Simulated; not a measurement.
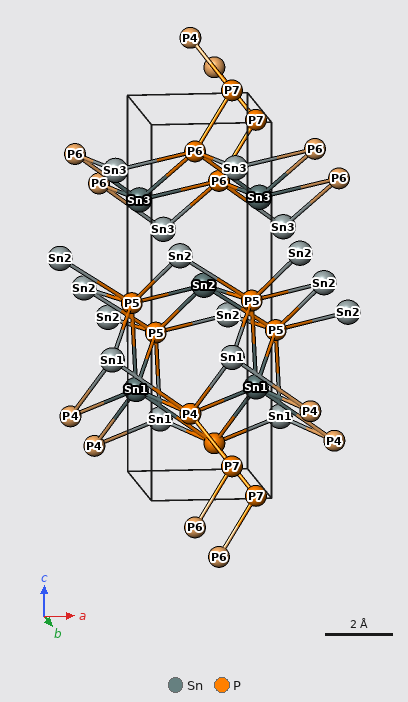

**Figure 1.** The structure as given in the input (ball-and-stick view of the cell of the calculation, seen at an oblique angle; neighbours outside the cell are drawn fainter; atoms are numbered from 1 in the order of the input). An atom can appear more than once, as a periodic image.

**Run report: Sn3P4, geometry relaxation (part 1 of 2)**

The run: geometry relaxation of Sn3P4 (Pm, 7 atoms in the cell). Method and program: DFT PBE, scalar-relativistic, plane waves, PAW.

The structure was made by a generator, so it may or may not be a known phase. The run did not end well. Figures and captions count atoms from 1; the log counts them from 0 in places.

Input file
```yaml
crystal:
  lattice:
    - [3.7072146963, 0.0, 0.0]
    - [0.0, 3.7177748463, 0.0]
    - [-0.3245555593, 0.0, 11.7419980439]
  atoms:
    - { symbol: Sn, position: [0.9719313606, 0.5, 0.2572256378] }
    - { symbol: Sn, position: [0.5372224958, 0.5, 0.5303863837] }
    - { symbol: Sn, position: [0.9989606913, 0.5, 0.7613231764] }
    - { symbol: P, position: [0.524028173, 0.0, 0.1494725892] }
    - { symbol: P, position: [0.035252359, 0.0, 0.4472163461] }
    - { symbol: P, position: [0.5623354283, 0.0, 0.8470199712] }
    - { symbol: P, position: [0.8702694919, 0.0, 0.0073558956] }
basis:
  ecutwfc: 420
kpoints:
  mp_grid: { grid: [6, 6, 2] }
hamiltonian:
  xc: pbe
scf:
  occupations: { method: gaussian, width: 0.1 }
  lower_state_search: "off"
output:
  forces: true
  stress: true
  eigenvalues: true
relax:
  adjacent_minimum: "off"
  f_tol: 0.04
  max_steps: 70
  cell: { stress_tol: 0.4 }
```

Hardware: 1 thread of Arm Neoverse N1, 54 GiB of memory available, shared host.

Run as:
```bash
dft run input.yaml --threads 1 --pin off --max-ram 2560MiB --backend cpu --events-out ev --progress --plain --runs-dir out
```

What the program printed
```
Engine: dft, aarch64-unknown-linux-gnu
Pseudopotentials: kind: paw
Pseudopotential: Sn, paw, valence charge 14, recommended cutoff 420 eV (normal), Sn.paw
Pseudopotential: P, paw, valence charge 5, recommended cutoff 420 eV (normal), P.paw
Functional definition: PBE
  parameter kappa = 0.804
  parameter beta = 0.06672455060314922
  exchange = pbe_x(kappa = kappa, mu = beta*pi^2/3)
  correlation = pbe_c(beta = beta)
Crystal: 7 atoms, lattice volume = 161.835 Å³
Basis set: ecut = 420 eV, 3175 PW (Γ), exchange–correlation on 50×50×160 points (8 copies of the dense FFT grid, shifted against one another)
Bands: 38, of which v1, the nominal top of the filled ones, is band 31 counted from 1 (30 counted from 0)
Symmetry: 2 space group operations
Space group: Pm (ITA 6), of the structure as read, at distance tolerance 5.4e-5 Å
k-points: 32 of 72 (time reversal used)
Non-local potential: Sn, projectors of the file, l = 0: 2, l = 1: 2, l = 2: 2, l = 3: 2
Non-local potential: P, projectors of the file, l = 0: 2, l = 1: 2, l = 2: 2
PAW form: soft (Blöchl's): semilocal exchange-correlation on the pseudo side does not see the compensation charge
PAW one-centre angular grid: Sn, 590 points (default); XC on 64 Gauss nodes
PAW one-centre angular grid: P, 110 points (default); XC on 64 Gauss nodes
Initial density: superposition of atomic densities (neutral atoms: chi_scale 0, normalization atom), corrected by the library's trained network
Initial wavefunctions: pseudopotential atomic-orbital guess
Functional: x = pbe(κ = 0.804, μ = 0.2195149727645171), c = pbe(β = 0.06672455060314922)
SCF iter   1: F=—  HF=-21094.090633 eV  |F-HF|=—  |Δ(HF+E_count)|=         —  Δρ=2.79e-3  dr2=3.20e-2  ethr=1.77e-3  ⟨swp⟩=8.4  Hψ=5845  notcnv=0
preconditioner: auto → Kerker (q_TF=auto, 2.325 Å⁻¹)  [metal: Δε(μ)=0.055 eV  Ē_g=15.353 eV  σ=0.100 eV  W_gap=0.29  n_scr=30 (ndim 8)  ℏωp=23.0 eV  f_vac=0.004  D(μ)=3.16/eV (n_scr^D=18)]
SCF iter   2: F=—  HF=-21094.086971 eV  |F-HF|=—  |Δ(HF+E_count)|=   3.66e-3  Δρ=1.56e-3  dr2=1.42e-2  ethr=5.17e-5  ⟨swp⟩=2.8  Hψ=2377  notcnv=0  defer=5
SCF iter   3: F=—  HF=-21094.087156 eV  |F-HF|=—  |Δ(HF+E_count)|=   1.85e-4  Δρ=7.26e-4  dr2=1.36e-3  ethr=2.29e-5  ⟨swp⟩=3.0  Hψ=2188  notcnv=0  defer=5
SCF iter   4: F=—  HF=-21094.086728 eV  |F-HF|=—  |Δ(HF+E_count)|=   4.28e-4  Δρ=2.80e-4  dr2=3.45e-4  ethr=2.20e-6  ⟨swp⟩=2.0  Hψ=2007  notcnv=0  defer=5
SCF iter   5: F=—  HF=-21094.086680 eV  |F-HF|=—  |Δ(HF+E_count)|=   4.82e-5  Δρ=1.10e-4  dr2=3.92e-5  ethr=5.56e-7  ⟨swp⟩=2.0  Hψ=2169  notcnv=0  defer=5
SCF iter   6: F=—  HF=-21094.086662 eV  |F-HF|=—  |Δ(HF+E_count)|=   1.80e-5  Δρ=2.82e-5  dr2=4.25e-6  ethr=6.33e-8  ⟨swp⟩=3.0  Hψ=2231  notcnv=0  defer=5
SCF iter   7: F=—  HF=-21094.086662 eV  |F-HF|=—  |Δ(HF+E_count)|=   2.57e-7  Δρ=1.13e-5  dr2=8.80e-7  ethr=6.85e-9  ⟨swp⟩=2.0  Hψ=1410  notcnv=0  defer=5
SCF iter   8: F=-21094.086662 eV  HF=-21094.086662 eV  |F-HF|=5.56e-9  |Δ(HF+E_count)|=   1.82e-8  Δρ=3.86e-6  dr2=3.90e-8  ethr=1.61e-10  ⟨swp⟩=10.1  Hψ=6669  notcnv=0
SCF 1 converged in 8 iterations: F = -21094.086662 eV  dr2 = 3.90e-8
  greatest PAW one-centre occupation: 0.992 electrons in one spin orbital (limit 2), on the Sn atom at site 0 (counted from 0), in its partial waves of l = 2
relax step   1: F+E_penalty+E_count = -21094.08666218 eV  Δ(F+E_penalty+E_count) = +0.000e0 eV  max|allowed force component| = 3.278e-1 eV/Å  Δτ_max = 0.0000 Å  P = +0.391 GPa  Ω = 161.835 Å³  (8 SCF iters, dr2 threshold 1.00e-7 eV, accepted)
Crystal: 7 atoms, lattice volume = 162.755 Å³
Basis set: ecut = 420 eV, 3173 PW (Γ), exchange–correlation on 50×50×160 points (8 copies of the dense FFT grid, shifted against one another)
Initial density: handed on by an earlier stage of this run
Initial wavefunctions: those handed on with the density
iter 1 solved again at ethr=5.97e-5 eV; its pass at ethr=3.10e-3 eV (dr2=3.70e-2 eV) is discarded
SCF iter   1: F=—  HF=-21094.120776 eV  |F-HF|=—  |Δ(HF+E_count)|=         —  Δρ=4.92e-3  dr2=3.79e-2  ethr=5.97e-5  ⟨swp⟩=2.0  Hψ=7465  notcnv=0
preconditioner: auto → Kerker (q_TF=auto, 2.323 Å⁻¹)  [metal: Δε(μ)=0.092 eV  Ē_g=15.355 eV  σ=0.100 eV  W_gap=0.47  n_scr=30 (ndim 8)  ℏωp=22.9 eV  f_vac=0.003  D(μ)=2.77/eV (n_scr^D=14)]
SCF iter   2: F=—  HF=-21094.117981 eV  |F-HF|=—  |Δ(HF+E_count)|=   2.79e-3  Δρ=2.91e-3  dr2=1.49e-2  ethr=5.97e-5  ⟨swp⟩=1.1  Hψ=1220  notcnv=0
SCF iter   3: F=—  HF=-21094.116883 eV  |F-HF|=—  |Δ(HF+E_count)|=   1.10e-3  Δρ=3.39e-4  dr2=4.31e-4  ethr=2.40e-5  ⟨swp⟩=2.2  Hψ=1487  notcnv=0
SCF iter   4: F=—  HF=-21094.116895 eV  |F-HF|=—  |Δ(HF+E_count)|=   1.14e-5  Δρ=1.49e-4  dr2=7.99e-5  ethr=6.95e-7  ⟨swp⟩=2.5  Hψ=1875  notcnv=0
SCF iter   5: F=—  HF=-21094.116901 eV  |F-HF|=—  |Δ(HF+E_count)|=   6.65e-6  Δρ=3.64e-5  dr2=7.35e-6  ethr=1.29e-7  ⟨swp⟩=2.7  Hψ=2152  notcnv=0
SCF iter   6: F=—  HF=-21094.116902 eV  |F-HF|=—  |Δ(HF+E_count)|=   7.12e-7  Δρ=1.22e-5  dr2=1.17e-6  ethr=1.19e-8  ⟨swp⟩=2.9  Hψ=2183  notcnv=0
SCF iter   7: F=-21094.116902 eV  HF=-21094.116902 eV  |F-HF|=1.12e-7  |Δ(HF+E_count)|=   4.76e-8  Δρ=5.44e-6  dr2=2.04e-7  ethr=1.13e-9  ⟨swp⟩=8.6  Hψ=5447  notcnv=0
SCF 2 converged in 7 iterations: F = -21094.116902 eV  dr2 = 2.04e-7
[... from here on the iterations of each SCF are left out, up to the last one ...]
relax step   2: F+E_penalty+E_count = -21094.11690202 eV  Δ(F+E_penalty+E_count) = -3.024e-2 eV  max|allowed force component| = 2.739e-1 eV/Å  Δτ_max = 0.0997 Å  P = +0.068 GPa  Ω = 162.755 Å³  energy of the carried Pulay correction = -1.926e-4 eV  (7 SCF iters, dr2 threshold 7.00e-7 eV, accepted)
Crystal: 7 atoms, lattice volume = 162.629 Å³
Basis set: ecut = 420 eV, 3169 PW (Γ), exchange–correlation on 50×50×160 points (8 copies of the dense FFT grid, shifted against one another)
preconditioner: auto → Kerker (q_TF=auto, 2.323 Å⁻¹)  [metal: Δε(μ)=0.104 eV  Ē_g=15.352 eV  σ=0.100 eV  W_gap=0.48  n_scr=30 (ndim 8)  ℏωp=22.9 eV  f_vac=0.004  D(μ)=2.64/eV (n_scr^D=10)]
SCF 3 converged in 6 iterations: F = -21094.136429 eV  dr2 = 2.42e-7
relax step   3: F+E_penalty+E_count = -21094.13642921 eV  Δ(F+E_penalty+E_count) = -1.953e-2 eV  max|allowed force component| = 1.285e-1 eV/Å  Δτ_max = 0.0319 Å  P = -0.064 GPa  Ω = 162.629 Å³  energy of the carried Pulay correction = -1.663e-4 eV  (6 SCF iters, dr2 threshold 7.00e-7 eV, accepted)
Crystal: 7 atoms, lattice volume = 162.245 Å³
Basis set: ecut = 420 eV, 3159 PW (Γ), exchange–correlation on 50×50×160 points (8 copies of the dense FFT grid, shifted against one another)
preconditioner: auto → Kerker (q_TF=auto, 2.324 Å⁻¹)  [metal: Δε(μ)=0.047 eV  Ē_g=15.381 eV  σ=0.100 eV  W_gap=0.26  n_scr=30 (ndim 8)  ℏωp=23.0 eV  f_vac=0.004  D(μ)=2.96/eV (n_scr^D=18)]
SCF 4 converged in 6 iterations: F = -21094.138580 eV  dr2 = 6.62e-7
relax step   4: F+E_penalty+E_count = -21094.13858014 eV  Δ(F+E_penalty+E_count) = -2.151e-3 eV  max|allowed force component| = 2.102e-1 eV/Å  Δτ_max = 0.1179 Å  P = +0.196 GPa  Ω = 162.245 Å³  energy of the carried Pulay correction = -8.585e-5 eV  (6 SCF iters, dr2 threshold 7.00e-7 eV, accepted)
Crystal: 7 atoms, lattice volume = 163.117 Å³
Basis set: ecut = 420 eV, 3179 PW (Γ), exchange–correlation on 50×50×160 points (8 copies of the dense FFT grid, shifted against one another)
preconditioner: auto → Kerker (q_TF=auto, 2.322 Å⁻¹)  [metal: Δε(μ)=0.069 eV  Ē_g=15.374 eV  σ=0.100 eV  W_gap=0.36  n_scr=30 (ndim 8)  ℏωp=22.9 eV  f_vac=0.004  D(μ)=2.53/eV (n_scr^D=8)]
SCF 5 converged in 6 iterations: F = -21094.149992 eV  dr2 = 2.21e-7
relax step   5: F+E_penalty+E_count = -21094.14999219 eV  Δ(F+E_penalty+E_count) = -1.141e-2 eV  max|allowed force component| = 7.919e-2 eV/Å  Δτ_max = 0.0345 Å  P = -0.022 GPa  Ω = 163.117 Å³  energy of the carried Pulay correction = -2.679e-4 eV  (6 SCF iters, dr2 threshold 7.00e-7 eV, accepted)
Crystal: 7 atoms, lattice volume = 163.780 Å³
Basis set: ecut = 420 eV, 3211 PW (Γ), exchange–correlation on 50×50×160 points (8 copies of the dense FFT grid, shifted against one another)
preconditioner: auto → Kerker (q_TF=auto, 2.320 Å⁻¹)  [metal: Δε(μ)=0.048 eV  Ē_g=15.368 eV  σ=0.100 eV  W_gap=0.26  n_scr=30 (ndim 8)  ℏωp=22.8 eV  f_vac=0.004  D(μ)=2.43/eV (n_scr^D=6)]
SCF 6 converged in 6 iterations: F = -21094.152107 eV  dr2 = 1.19e-7
relax step   6: F+E_penalty+E_count = -21094.15210696 eV  Δ(F+E_penalty+E_count) = -2.115e-3 eV  max|allowed force component| = 2.711e-2 eV/Å  Δτ_max = 0.0381 Å  P = -0.047 GPa  Ω = 163.780 Å³  energy of the carried Pulay correction = -4.057e-4 eV  (6 SCF iters, dr2 threshold 3.92e-7 eV, accepted)
Crystal: 7 atoms, lattice volume = 164.867 Å³
Basis set: ecut = 420 eV, 3231 PW (Γ), exchange–correlation on 50×50×160 points (8 copies of the dense FFT grid, shifted against one another)
preconditioner: auto → Kerker (q_TF=auto, 2.318 Å⁻¹)  [metal: Δε(μ)=0.086 eV  Ē_g=15.373 eV  σ=0.100 eV  W_gap=0.45  n_scr=30 (ndim 8)  ℏωp=22.8 eV  f_vac=0.004  D(μ)=2.26/eV (n_scr^D=4)]
SCF 7 converged in 9 iterations: F = -21094.155169 eV  dr2 = 2.95e-9
relax step   7: F+E_penalty+E_count = -21094.15516878 eV  Δ(F+E_penalty+E_count) = -3.062e-3 eV  max|allowed force component| = 4.645e-2 eV/Å  Δτ_max = 0.0948 Å  P = -0.009 GPa  Ω = 164.867 Å³  energy of the carried Pulay correction = -6.305e-4 eV  (9 SCF iters, accepted)
Crystal: 7 atoms, lattice volume = 165.543 Å³
Basis set: ecut = 420 eV, 3229 PW (Γ), exchange–correlation on 50×50×160 points (8 copies of the dense FFT grid, shifted against one another)
preconditioner: auto → Kerker (q_TF=auto, 2.316 Å⁻¹)  [metal: Δε(μ)=0.070 eV  Ē_g=15.375 eV  σ=0.100 eV  W_gap=0.38  n_scr=30 (ndim 8)  ℏωp=22.7 eV  f_vac=0.005  D(μ)=2.15/eV (n_scr^D=4)]
SCF 8 converged in 7 iterations: F = -21094.157259 eV  dr2 = 1.35e-7
relax step   8: F+E_penalty+E_count = -21094.15725934 eV  Δ(F+E_penalty+E_count) = -2.091e-3 eV  max|allowed force component| = 7.865e-2 eV/Å  Δτ_max = 0.0852 Å  P = +0.019 GPa  Ω = 165.543 Å³  energy of the carried Pulay correction = -7.695e-4 eV  (7 SCF iters, dr2 threshold 1.35e-7 eV, accepted)
Crystal: 7 atoms, lattice volume = 167.135 Å³
Basis set: ecut = 420 eV, 3275 PW (Γ), exchange–correlation on 50×50×160 points (8 copies of the dense FFT grid, shifted against one another)
preconditioner: auto → Kerker (q_TF=auto, 2.313 Å⁻¹)  [metal: Δε(μ)=0.071 eV  Ē_g=15.385 eV  σ=0.100 eV  W_gap=0.38  n_scr=30 (ndim 8)  ℏωp=22.6 eV  f_vac=0.008  D(μ)=2.19/eV (n_scr^D=4)]
SCF 9 converged in 8 iterations: F = -21094.163335 eV  dr2 = 1.13e-7
relax step   9: F+E_penalty+E_count = -21094.16333503 eV  Δ(F+E_penalty+E_count) = -6.076e-3 eV  max|allowed force component| = 1.218e-1 eV/Å  Δτ_max = 0.1953 Å  P = -0.046 GPa  Ω = 167.135 Å³  energy of the carried Pulay correction = -1.095e-3 eV  (8 SCF iters, dr2 threshold 3.87e-7 eV, accepted)
Crystal: 7 atoms, lattice volume = 167.260 Å³
Basis set: ecut = 420 eV, 3265 PW (Γ), exchange–correlation on 50×50×160 points (8 copies of the dense FFT grid, shifted against one another)
preconditioner: auto → Kerker (q_TF=auto, 2.312 Å⁻¹)  [metal: Δε(μ)=0.046 eV  Ē_g=15.386 eV  σ=0.100 eV  W_gap=0.24  n_scr=30 (ndim 8)  ℏωp=22.6 eV  f_vac=0.009  D(μ)=1.97/eV (n_scr^D=4)]
SCF 10 converged in 7 iterations: F = -21094.175644 eV  dr2 = 6.93e-7
relax step  10: F+E_penalty+E_count = -21094.17564405 eV  Δ(F+E_penalty+E_count) = -1.231e-2 eV  max|allowed force component| = 1.706e-1 eV/Å  Δτ_max = 0.1937 Å  P = -0.135 GPa  Ω = 167.260 Å³  energy of the carried Pulay correction = -1.120e-3 eV  (7 SCF iters, dr2 threshold 7.00e-7 eV, accepted)
Crystal: 7 atoms, lattice volume = 163.905 Å³
Basis set: ecut = 420 eV, 3199 PW (Γ), exchange–correlation on 50×50×160 points (8 copies of the dense FFT grid, shifted against one another)
preconditioner: auto → Kerker (q_TF=auto, 2.320 Å⁻¹)  [metal: Δε(μ)=0.040 eV  Ē_g=15.431 eV  σ=0.100 eV  W_gap=0.21  n_scr=30 (ndim 8)  ℏωp=22.8 eV  f_vac=0.003  D(μ)=2.59/eV (n_scr^D=10)]
SCF 11 converged in 7 iterations: F = -21094.195354 eV  dr2 = 4.41e-7
relax step  11: F+E_penalty+E_count = -21094.19535398 eV  Δ(F+E_penalty+E_count) = -1.971e-2 eV  max|allowed force component| = 8.045e-2 eV/Å  Δτ_max = 0.1936 Å  P = +0.288 GPa  Ω = 163.905 Å³  energy of the carried Pulay correction = -4.316e-4 eV  (7 SCF iters, dr2 threshold 7.00e-7 eV, accepted)
Crystal: 7 atoms, lattice volume = 164.305 Å³
Basis set: ecut = 420 eV, 3203 PW (Γ), exchange–correlation on 50×50×160 points (8 copies of the dense FFT grid, shifted against one another)
preconditioner: auto → Kerker (q_TF=auto, 2.319 Å⁻¹)  [metal: Δε(μ)=0.038 eV  Ē_g=15.423 eV  σ=0.100 eV  W_gap=0.20  n_scr=30 (ndim 8)  ℏωp=22.8 eV  f_vac=0.005  D(μ)=2.55/eV (n_scr^D=10)]
SCF 12 converged in 7 iterations: F = -21094.152983 eV  dr2 = 1.88e-7
relax step  12: F+E_penalty+E_count = -21094.15298310 eV  Δ(F+E_penalty+E_count) = +4.237e-2 eV  max|allowed force component| = 7.765e-1 eV/Å  Δτ_max = 0.1961 Å  P = +0.039 GPa  Ω = 164.305 Å³  energy of the carried Pulay correction = -5.145e-4 eV  (7 SCF iters, dr2 threshold 7.00e-7 eV, rejected (line search))
Crystal: 7 atoms, lattice volume = 165.020 Å³
Basis set: ecut = 420 eV, 3217 PW (Γ), exchange–correlation on 50×50×160 points (8 copies of the dense FFT grid, shifted against one another)
preconditioner: auto → Kerker (q_TF=auto, 2.318 Å⁻¹)  [metal: Δε(μ)=0.018 eV  Ē_g=15.431 eV  σ=0.100 eV  W_gap=0.10  n_scr=30 (ndim 8)  ℏωp=22.8 eV  f_vac=0.004  D(μ)=3.53/eV (n_scr^D=20)]
SCF 13 converged in 10 iterations: F = -21094.204776 eV  dr2 = 7.25e-10
relax step  13: F+E_penalty+E_count = -21094.20477624 eV  Δ(F+E_penalty+E_count) = -9.422e-3 eV  max|allowed force component| = 9.597e-2 eV/Å  Δτ_max = 0.0980 Å  P = -0.110 GPa  Ω = 165.020 Å³  energy of the carried Pulay correction = -6.620e-4 eV  (10 SCF iters, accepted)
Crystal: 7 atoms, lattice volume = 164.921 Å³
Basis set: ecut = 420 eV, 3213 PW (Γ), exchange–correlation on 50×50×160 points (8 copies of the dense FFT grid, shifted against one another)
preconditioner: auto → Kerker (q_TF=auto, 2.318 Å⁻¹)  [metal: Δε(μ)=0.013 eV  Ē_g=15.427 eV  σ=0.100 eV  W_gap=0.08  n_scr=30 (ndim 8)  ℏωp=22.8 eV  f_vac=0.005  D(μ)=3.53/eV (n_scr^D=20)]
SCF 14 converged in 7 iterations: F = -21094.208307 eV  dr2 = 1.48e-7
relax step  14: F+E_penalty+E_count = -21094.20830706 eV  Δ(F+E_penalty+E_count) = -3.531e-3 eV  max|allowed force component| = 5.111e-2 eV/Å  Δτ_max = 0.0861 Å  P = -0.024 GPa  Ω = 164.921 Å³  energy of the carried Pulay correction = -6.416e-4 eV  (7 SCF iters, dr2 threshold 5.76e-7 eV, accepted)
Crystal: 7 atoms, lattice volume = 164.569 Å³
preconditioner: auto → Kerker (q_TF=auto, 2.319 Å⁻¹)  [metal: Δε(μ)=0.063 eV  Ē_g=15.439 eV  σ=0.100 eV  W_gap=0.32  n_scr=30 (ndim 8)  ℏωp=22.8 eV  f_vac=0.004  D(μ)=2.90/eV (n_scr^D=16)]
SCF 15 converged in 8 iterations: F = -21094.203540 eV  dr2 = 4.45e-8
relax step  15: F+E_penalty+E_count = -21094.20353955 eV  Δ(F+E_penalty+E_count) = +4.768e-3 eV  max|allowed force component| = 1.275e-1 eV/Å  Δτ_max = 0.1500 Å  P = -0.004 GPa  Ω = 164.569 Å³  energy of the carried Pulay correction = -5.691e-4 eV  (8 SCF iters, dr2 threshold 1.63e-7 eV, rejected (line search))
Crystal: 7 atoms, lattice volume = 164.473 Å³
Basis set: ecut = 420 eV, 3197 PW (Γ), exchange–correlation on 50×50×160 points (8 copies of the dense FFT grid, shifted against one another)
iter 1 solved again at ethr=2.21e-5 eV; its pass at ethr=3.10e-3 eV (dr2=1.37e-2 eV) is discarded
SCF iter   1: F=—  HF=-21094.212885 eV  |F-HF|=—  |Δ(HF+E_count)|=         —  Δρ=3.17e-3  dr2=1.31e-2  ethr=2.21e-5  ⟨swp⟩=2.1  Hψ=7110  notcnv=0
preconditioner: auto → Kerker (q_TF=auto, 2.319 Å⁻¹)  [metal: Δε(μ)=0.016 eV  Ē_g=15.436 eV  σ=0.100 eV  W_gap=0.09  n_scr=30 (ndim 8)  ℏωp=22.8 eV  f_vac=0.005  D(μ)=3.53/eV (n_scr^D=20)]
SCF iter   2: F=—  HF=-21094.211614 eV  |F-HF|=—  |Δ(HF+E_count)|=   1.27e-3  Δρ=1.91e-3  dr2=5.26e-3  ethr=2.11e-5  ⟨swp⟩=1.2  Hψ=1224  notcnv=0
SCF iter   3: F=—  HF=-21094.210925 eV  |F-HF|=—  |Δ(HF+E_count)|=   6.89e-4  Δρ=2.09e-4  dr2=1.52e-4  ethr=8.48e-6  ⟨swp⟩=2.3  Hψ=1647  notcnv=0
SCF iter   4: F=—  HF=-21094.210924 eV  |F-HF|=—  |Δ(HF+E_count)|=   5.38e-7  Δρ=8.28e-5  dr2=3.10e-5  ethr=2.45e-7  ⟨swp⟩=2.7  Hψ=2455  notcnv=0
SCF iter   5: F=—  HF=-21094.210913 eV  |F-HF|=—  |Δ(HF+E_count)|=   1.17e-5  Δρ=2.76e-5  dr2=6.62e-6  ethr=5.00e-8  ⟨swp⟩=2.6  Hψ=2235  notcnv=0
SCF iter   6: F=—  HF=-21094.210912 eV  |F-HF|=—  |Δ(HF+E_count)|=   7.23e-7  Δρ=1.27e-5  dr2=1.02e-6  ethr=1.07e-8  ⟨swp⟩=1.7  Hψ=1269  notcnv=0
SCF iter   7: F=—  HF=-21094.210912 eV  |F-HF|=—  |Δ(HF+E_count)|=   4.46e-7  Δρ=4.78e-6  dr2=1.60e-7  ethr=1.65e-9  ⟨swp⟩=3.0  Hψ=2155  notcnv=0
SCF iter   8: F=—  HF=-21094.210912 eV  |F-HF|=—  |Δ(HF+E_count)|=   1.33e-8  Δρ=1.94e-6  dr2=2.23e-8  ethr=2.57e-10  ⟨swp⟩=3.0  Hψ=2285  notcnv=0
SCF iter   9: F=-21094.210912 eV  HF=-21094.210912 eV  |F-HF|=8.51e-10  |Δ(HF+E_count)|=   3.25e-9  Δρ=7.29e-7  dr2=2.67e-9  ethr=7.23e-12  ⟨swp⟩=7.6  Hψ=5533  notcnv=0
SCF 16 converged in 9 iterations: F = -21094.210912 eV  dr2 = 2.67e-9
relax step  16: F+E_penalty+E_count = -21094.21091157 eV  Δ(F+E_penalty+E_count) = -2.605e-3 eV  max|allowed force component| = 6.987e-2 eV/Å  Δτ_max = 0.0554 Å  P = -0.012 GPa  Ω = 164.473 Å³  energy of the carried Pulay correction = -5.491e-4 eV  (9 SCF iters, accepted)
Crystal: 7 atoms, lattice volume = 164.562 Å³
Basis set: ecut = 420 eV, 3193 PW (Γ), exchange–correlation on 50×50×160 points (8 copies of the dense FFT grid, shifted against one another)
iter 1 solved again at ethr=2.38e-6 eV; its pass at ethr=3.10e-3 eV (dr2=1.48e-3 eV) is discarded
SCF iter   1: F=—  HF=-21094.213661 eV  |F-HF|=—  |Δ(HF+E_count)|=         —  Δρ=1.02e-3  dr2=1.42e-3  ethr=2.38e-6  ⟨swp⟩=3.0  Hψ=6768  notcnv=0
preconditioner: auto → Kerker (q_TF=auto, 2.319 Å⁻¹)  [metal: Δε(μ)=0.020 eV  Ē_g=15.436 eV  σ=0.100 eV  W_gap=0.11  n_scr=30 (ndim 8)  ℏωp=22.8 eV  f_vac=0.005  D(μ)=3.15/eV (n_scr^D=20)]
SCF iter   2: F=—  HF=-21094.213513 eV  |F-HF|=—  |Δ(HF+E_count)|=   1.48e-4  Δρ=6.03e-4  dr2=5.22e-4  ethr=2.29e-6  ⟨swp⟩=1.2  Hψ=1226  notcnv=0
SCF iter   3: F=—  HF=-21094.213445 eV  |F-HF|=—  |Δ(HF+E_count)|=   6.72e-5  Δρ=5.96e-5  dr2=1.15e-5  ethr=8.41e-7  ⟨swp⟩=2.1  Hψ=1620  notcnv=0
```

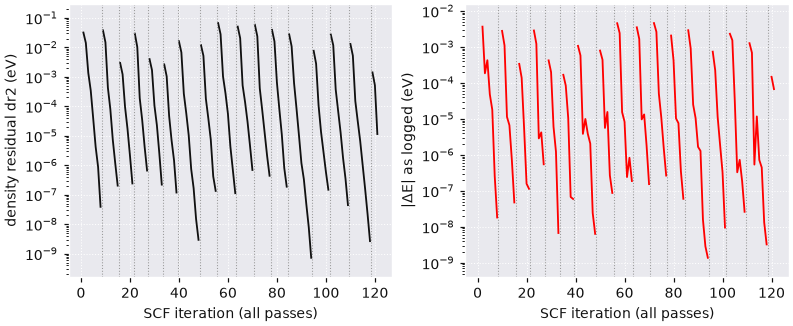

**Figure 2.** Convergence of the self-consistent field: density residual dr2 and size of the energy change against the SCF iteration. Dotted lines part the SCF passes that the log prints in full.

Timing: the PBE cell relaxation behind this (7 atoms in its input) was stopped at its time limit after 11 min of wall time on one thread of Arm Neoverse N1. The machine was shared, so the time is rough. The program was a development build.
